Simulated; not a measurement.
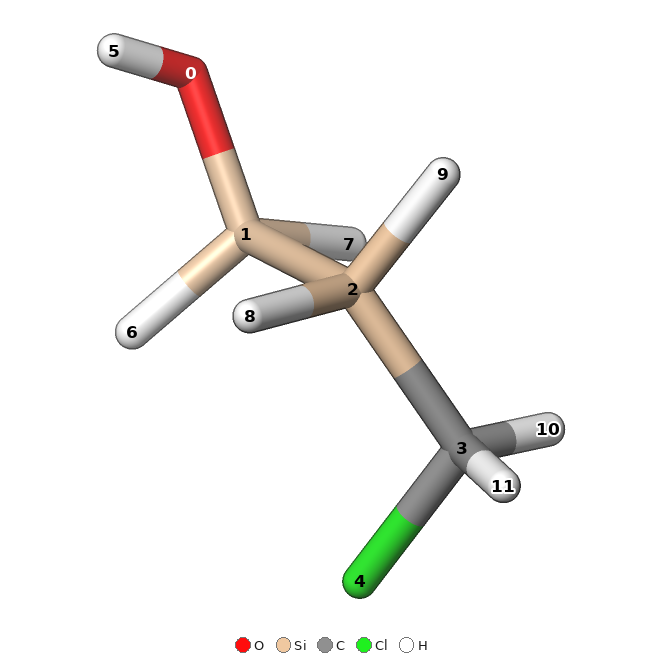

The picture shows the input geometry. Atoms are numbered from 0, in the order of the input.

Input:

```yaml
crystal:
  periodic: [false, false, false]
  atoms:
    - {symbol: O, position_ang: [-2.133105, -0.025379, 1.920822]}
    - {symbol: Si, position_ang: [-1.484297, 0.174091, 0.411179]}
    - {symbol: Si, position_ang: [0.801815, -0.378788, 0.356474]}
    - {symbol: C, position_ang: [1.598579, 0.384109, -1.179907]}
    - {symbol: Cl, position_ang: [0.662140, -0.104706, -2.623773]}
    - {symbol: H, position_ang: [-2.231034, -0.920378, 2.247319]}
    - {symbol: H, position_ang: [-2.227369, -0.628924, -0.599260]}
    - {symbol: H, position_ang: [-1.642331, 1.617332, 0.098173]}
    - {symbol: H, position_ang: [1.010060, -1.852772, 0.314036]}
    - {symbol: H, position_ang: [1.508299, 0.152850, 1.558424]}
    - {symbol: H, position_ang: [1.587771, 1.473610, -1.140646]}
    - {symbol: H, position_ang: [2.626472, 0.053654, -1.328941]}
basis:
  gaussian: {orbitals: def2-SVP}
hamiltonian: {xc: {name: revPBE}, dispersion: d4}
md: {timestep: 0.5 fs, n_steps: 30, ensemble: nvt_langevin, temperature: 1000, initial_velocities: maxwell_boltzmann, friction: 0.01, seed: 229}
```

Command:

```sh
dft run in.yaml --threads 4 --pin off --events-out ev --progress --plain --max-ram 10444MiB
```

Result (its end):

```
mean field -31458.20940614 eV, -1156.0678725356 hartree, gradient 8.8e-6 eV, S^2 0.000000; 1 other end points of the search recorded, 0 dependent functions left out
the calculation of the forces begins
reference -31458.20945504 eV, -1156.0678743326 hartree; 33, 33 occupied and 84, 84 virtual orbitals, 1294 factors
md step    30: t =    15.00 fs  T =   764.8 K  F+E_penalty+E_count = -31459.00161813 eV  E_kin = 1.186369 eV  (30 SCF iters, 3 dispersion substeps)
Total energy: -31459.00166703 eV, -1156.0969875863 hartree
Atom 0 at    -2.251519    -0.018223     1.975759 Å, force     1.016673     1.169442    -0.956139 eV/Å
Atom 1 at    -1.476926     0.324187     0.440361 Å, force    -0.567097    -0.691195     0.885323 eV/Å
Atom 2 at     0.861556    -0.365880     0.398017 Å, force    -0.370304     0.479595    -0.420110 eV/Å
Atom 3 at     1.721211     0.305418    -1.266429 Å, force     0.384711     2.289631     1.817083 eV/Å
Atom 4 at     0.722996    -0.188364    -2.665695 Å, force     0.201396    -0.090439    -0.262247 eV/Å
Atom 5 at    -2.607018    -0.900605     2.089680 Å, force    -0.162060    -0.738519    -0.099295 eV/Å
Atom 6 at    -2.244630    -0.420274    -0.624156 Å, force     0.152391    -0.172114    -0.106378 eV/Å
Atom 7 at    -1.773279     1.755070     0.145734 Å, force     0.233358     0.317343     0.109773 eV/Å
Atom 8 at     0.709542    -1.857756     0.573886 Å, force     0.334065    -0.009945    -0.159769 eV/Å
Atom 9 at     1.628022     0.218500     1.561583 Å, force    -0.009591    -0.074494    -0.032562 eV/Å
Atom 10 at     1.529545     1.533506    -1.075457 Å, force     0.768955    -2.732310    -0.684571 eV/Å
Atom 11 at     2.883315     0.107528    -1.367245 Å, force    -1.982496     0.253003    -0.091109 eV/Å
Dipole moment:     0.229269    -0.140650     0.052276 e Å
```

Self-consistency was reached.

The run behind this (12 atoms in its input) took 28 s of wall time on 4 threads (processor not recorded). The program was a development build.
